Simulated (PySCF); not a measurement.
# C6H6 (fulvene) at 3 levels

Wanted: a comparison of 3 runs (PBE/def2-SVP, TPSS/def2-SVP, revPBE/def2-SVP) of C6H6 (fulvene). 

The calculation is run with PySCF 2.14.0.

## 1. The molecule

The species is C6H6 (12 atoms), meant as a singlet with charge 0. As SMILES, `C=C1C=CC=C1`. Geometry: relaxed at PBE0-D4/def2-TZVP.

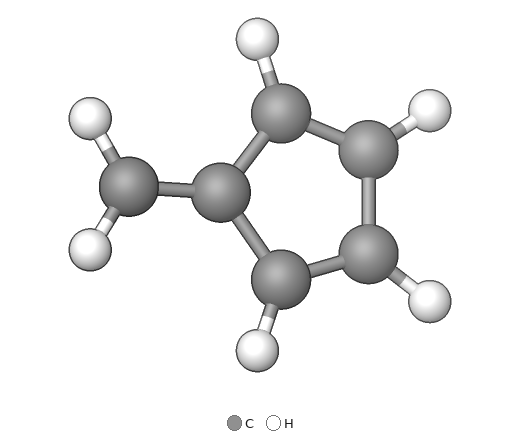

Viewed from a chosen angle; carbon grey, hydrogen white.

## 2. The energy at PBE/def2-SVP (run 1)

start.xyz reads:

```xyz
12

C     -0.818100    -1.597600     0.906600
C     -0.269900    -0.537800     0.305500
C      0.652900     0.430400     0.902600
C      0.964800     1.337500    -0.041700
C      0.261500     0.997400    -1.282700
C     -0.471600    -0.113400    -1.081700
H     -1.493400    -2.259800     0.376500
H     -0.605400    -1.830200     1.944100
H      1.002400     0.394600     1.924400
H      1.624900     2.186300     0.076600
H      0.333200     1.561600    -2.202900
H     -1.104400    -0.624200    -1.793300
```

calc.py reads:

```python
from pyscf import gto, dft

mol = gto.M(
    atom='start.xyz',
    charge=0,
    max_memory=1860,
    spin=0,
    verbose=4,
    basis='def2-svp',
)

mf = dft.RKS(mol)
mf.xc = 'pbe'
mf.grids.level = 5
mf.conv_tol = 1e-10
mf.kernel()
if not mf.converged:
    mf = mf.newton().run(mf.mo_coeff, mf.mo_occ)

e_final = mf.e_tot
print(f'total energy: {e_final:.8f} hartree')
```

Run with:

```bash
OMP_NUM_THREADS=1 python calc.py
```

Output:

```text
PySCF version 2.14.0

[... 85 lines left out ...]
converged SCF energy = -231.714697463407
total energy: -231.71469746 hartree
```

Run time: 35 s. Hardware: 1 thread of Intel Xeon at 2.70GHz, shared host; peak memory 0.62 GiB.

## 3. A single-point energy at TPSS/def2-SVP (run 2)

calc.py reads:

```python
from pyscf import gto, dft

mol = gto.Mole()
mol.atom = '''
C     -0.818100    -1.597600     0.906600
C     -0.269900    -0.537800     0.305500
C      0.652900     0.430400     0.902600
C      0.964800     1.337500    -0.041700
C      0.261500     0.997400    -1.282700
C     -0.471600    -0.113400    -1.081700
H     -1.493400    -2.259800     0.376500
H     -0.605400    -1.830200     1.944100
H      1.002400     0.394600     1.924400
H      1.624900     2.186300     0.076600
H      0.333200     1.561600    -2.202900
H     -1.104400    -0.624200    -1.793300
'''
mol.basis = 'def2-svp'
mol.verbose = 3
mol.max_memory = 1860
mol.charge = 0
mol.build()

ks = dft.RKS(mol)
ks.xc = 'tpss'
ks.grids.level = 5
ks.conv_tol = 1e-10
ks.kernel()
if not ks.converged:
    ks = ks.newton().run(ks.mo_coeff, ks.mo_occ)

e_final = ks.e_tot
print(f'total energy: {e_final:.8f} hartree')
```

Run with:

```bash
OMP_NUM_THREADS=1 python calc.py
```

Output:

```text
converged SCF energy = -232.073357975066
total energy: -232.07335798 hartree
```

Wall time 71 s (1 thread of Intel Xeon at 2.70GHz, shared host); peak memory 0.68 GiB.

## 4. A single-point energy at revPBE/def2-SVP (run 3)

input.py reads:

```python
from pyscf import gto, dft

mol = gto.Mole()
mol.atom = [
    ('C', (-0.818100, -1.597600, 0.906600)),
    ('C', (-0.269900, -0.537800, 0.305500)),
    ('C', (0.652900, 0.430400, 0.902600)),
    ('C', (0.964800, 1.337500, -0.041700)),
    ('C', (0.261500, 0.997400, -1.282700)),
    ('C', (-0.471600, -0.113400, -1.081700)),
    ('H', (-1.493400, -2.259800, 0.376500)),
    ('H', (-0.605400, -1.830200, 1.944100)),
    ('H', (1.002400, 0.394600, 1.924400)),
    ('H', (1.624900, 2.186300, 0.076600)),
    ('H', (0.333200, 1.561600, -2.202900)),
    ('H', (-1.104400, -0.624200, -1.793300)),
]
mol.verbose = 3
mol.max_memory = 1860
mol.basis = 'def2-svp'
mol.spin = 0
mol.build()

calc0 = dft.RKS(mol, xc='revpbe')
calc0.grids.level = 5
calc0.conv_tol = 1e-10
calc0.kernel()
if not calc0.converged:
    calc0 = calc0.newton().run(calc0.mo_coeff, calc0.mo_occ)

energy = calc0.e_tot
print('E(%s) = %.9f' % ('REVPBE', energy))
```

Run with:

```bash
OMP_NUM_THREADS=1 python input.py
```

Output:

```text
converged SCF energy = -231.962282889074
E(REVPBE) = -231.962282889
```

Wall time 38 s (1 thread of Intel Xeon at 2.70GHz, shared host); peak memory 0.62 GiB.

## 5. All runs side by side

```csv
run,level,energy (Eh),dipole moment (D),HOMO energy (eV),LUMO energy (eV),wall time
1,PBE/def2-SVP,-231.714697,0.64,-5.27,-2.68,35 s
2,TPSS/def2-SVP,-232.073358,0.65,-5.24,-2.53,71 s
3,revPBE/def2-SVP,-231.962283,0.64,-5.21,-2.61,38 s
```

## 6. Summary of results

| quantity | value |
| --- | --- |
| run 3: total energy | -231.96228 Eh |
| run 3: dipole moment | 0.64 D |
| run 3: HOMO energy | -5.21 eV |
| run 3: LUMO energy | -2.61 eV |
| run 3: HOMO–LUMO gap | 2.60 eV |

What this shows: The dipole moment runs from 0.64 D (PBE/def2-SVP) to 0.65 D (TPSS/def2-SVP). The HOMO–LUMO gap runs from 2.59 eV (PBE/def2-SVP) to 2.72 eV (TPSS/def2-SVP). Totals of different functionals can't be ranked against each other. All runs together took 2.4 min, the longest 71 s.
